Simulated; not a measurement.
System: atomic protactinium (Pa), configuration [Rn] 5f2 6d1 7s2. Level of theory: scalar-relativistic Kohn-Sham, r2SCAN, spin-unpolarised, spherical densities, finite nucleus. Computed with the in-house radial solver.

Wanted: the number of electrons inside radius r (solid) and the radial density 4πr²ρ (dashed).

The count levels off at 91 electrons. Half of them lie within 0.346 bohr, 90 % within 1.56 bohr and 99 % within 4.56 bohr. The radial density has minima at 0.0176, 0.0761 and 0.212 bohr, where the count stands at 1.8, 10.9 and 30.0; these part the shells that the density resolves.

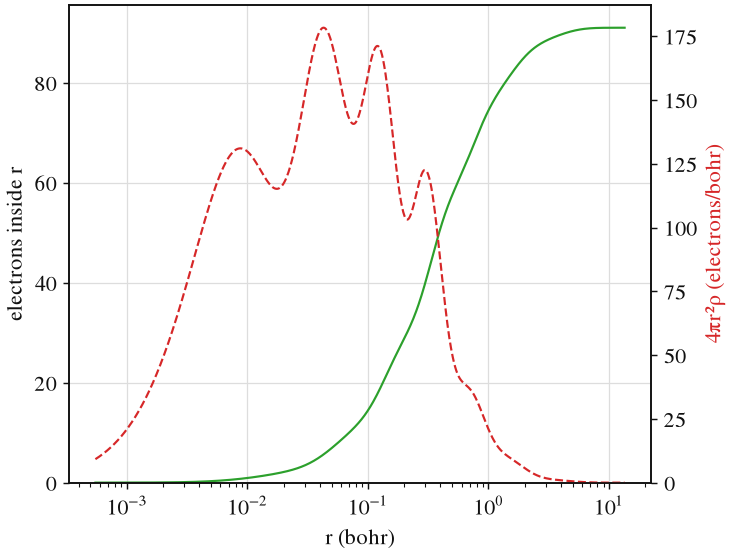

Run time: the run behind this took 0.11 s of wall time on one thread (processor not recorded).
